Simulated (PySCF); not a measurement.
## Excited-state calculation, with input and output: C$_{4}$H$_{7}$F

C$_{4}$H$_{7}$F, computed with TDDFT PBE0/def2-SVPD, vertical, gas phase, core orbitals frozen in the response (PySCF 2.14.0).

The geometry comes from this level: GFN2-xTB, MD frame at 625 fs, 400 K. It belongs to a series of runs on one base structure; here: MD frame at 625 fs, 400 K.

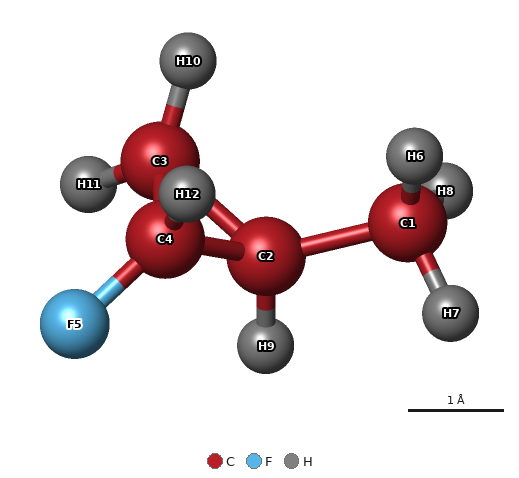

**Figure 1.** The input geometry (ball-and-stick view, seen at a tilt; atoms are numbered from 1 in the order of the input).

## Results in brief

```csv
quantity,value
outcome,converged
total energy,−255.975263 hartree
HOMO,−7.93 eV
LUMO,0.89 eV
dipole moment,1.68 D
mean polarisability,48.64 a.u.
lowest excitation,7.67 eV
hardware,"1 CPU thread, shared host"
wall time,21 s
peak memory,0.71 GiB
```

## Input file
```
{"job": {"kind": "uv", "xc": "PBE0", "basis": "def2-SVPD", "nstates": 5, "ntriplets": 0}, "charge": 0, "multiplicity": 1}
C      0.866500    -0.796600     1.329200
C     -0.390600    -0.475000     0.476000
C     -1.037700     0.898300     0.331000
C     -1.726800    -0.253600     1.052600
F     -2.828400    -0.748100     0.515100
H      0.704300    -0.483200     2.353400
H      0.966300    -1.870000     1.240100
H      1.708100    -0.330600     0.786000
H     -0.330400    -1.104400    -0.422300
H     -0.621700     1.671400     0.997400
H     -1.383500     1.227200    -0.699100
H     -1.839300    -0.224400     2.103700
```

The first line tells a small driver script what to run in PySCF; the rest is the geometry in Å.

Run as:
```bash
OMP_NUM_THREADS=1 python <driver script> task.json out
```

## What the program printed
```
coarse grid: 9776 points
cycle   1  E = -255.9010558757  dE =  5.361e-01  |g| = 4.254e-01  |ddm| = 4.756e+00
cycle   2  E = -255.8898943909  dE =  1.116e-02  |g| = 5.185e-01  |ddm| = 1.054e+00
cycle   3  E = -255.9386854490  dE = -4.879e-02  |g| = 4.748e-02  |ddm| = 5.339e-01
cycle   4  E = -255.9389858763  dE = -3.004e-04  |g| = 2.389e-02  |ddm| = 7.170e-02
cycle   5  E = -255.9391133678  dE = -1.275e-04  |g| = 3.876e-03  |ddm| = 3.570e-02
cycle   6  E = -255.9391162787  dE = -2.911e-06  |g| = 1.615e-03  |ddm| = 9.195e-03
final grid: 94040 points
cycle   7  E = -255.9752521538  dE = -2.442e-05  |g| = 6.500e-03  |ddm| = 8.261e-02
cycle   8  E = -255.9752462277  dE =  5.926e-06  |g| = 8.400e-03  |ddm| = 1.968e-02
cycle   9  E = -255.9752627649  dE = -1.654e-05  |g| = 8.154e-04  |ddm| = 1.106e-02
cycle  10  E = -255.9752628854  dE = -1.206e-07  |g| = 1.172e-04  |ddm| = 9.883e-04
cycle  11  E = -255.9752628876  dE = -2.165e-09  |g| = 3.744e-05  |ddm| = 2.667e-04
cycle  12  E = -255.9752628879  dE = -2.807e-10  |g| = 1.257e-05  |ddm| = 8.349e-05
```

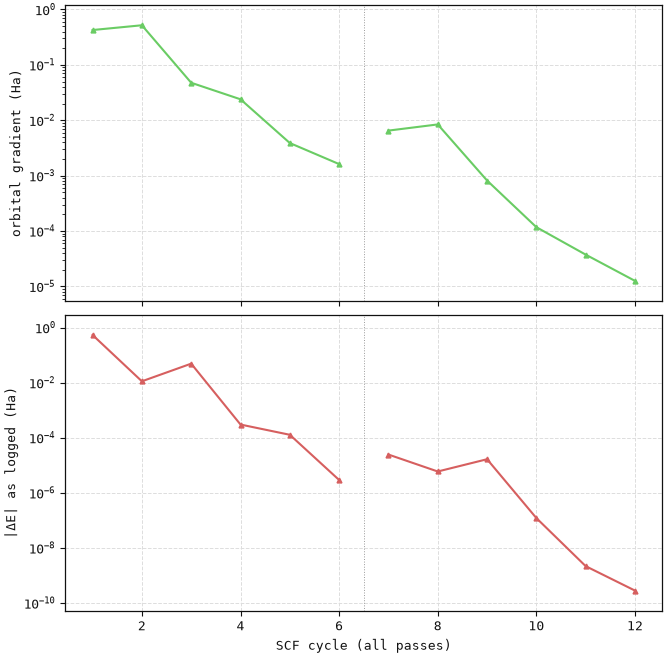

**Figure 2.** Convergence of the self-consistent field: orbital gradient and size of the energy change against the SCF cycle. The dotted line marks the change from a coarse to the final integration grid. The first 6 cycles use a coarse grid, the final grid takes over at cycle 7, and the field converges after 12 cycles in all.

```
converged SCF energy = -255.9752628879

Static polarisability (au): isotropic 48.635, principal 44.083 47.513 54.309

Singlet excitations
state   eV       nm        f      main configurations
  1   7.6704    161.6   0.01247   H->L 0.97
  2   7.7297    160.4   0.00204   H->L+1 0.97
  3   7.8916    157.1   0.00806   H-1->L 0.92
  4   8.0514    154.0   0.01044   H-1->L+1 0.91
  5   8.3359    148.7   0.02678   H->L+2 0.96
```

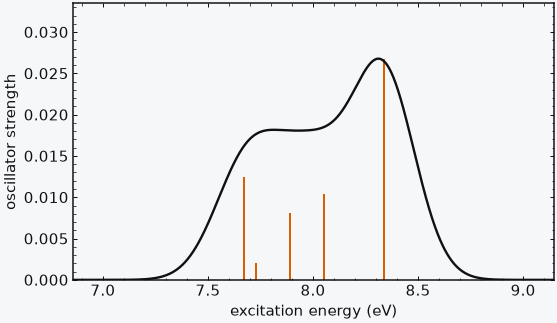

**Figure 3.** Computed excitations as sticks (degenerate states added up, dark ones marked on the axis), with a Gaussian envelope of 0.35 eV full width at half maximum, scaled to the tallest. Of the 5 states the lowest lies at 7.67 eV (f = 0.012); the strongest line is at 8.34 eV, or 149 nm (f = 0.027).

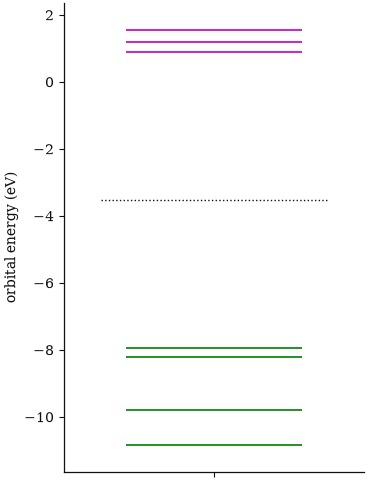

**Figure 4.** Orbital energies near the frontier; the dotted line parts filled from empty levels, and levels within 0.02 eV of each other stand side by side. Highest filled −7.93 eV, lowest empty 0.89 eV, 8.82 eV apart.

Hardware: one thread of AMD EPYC. The machine was shared with other jobs.
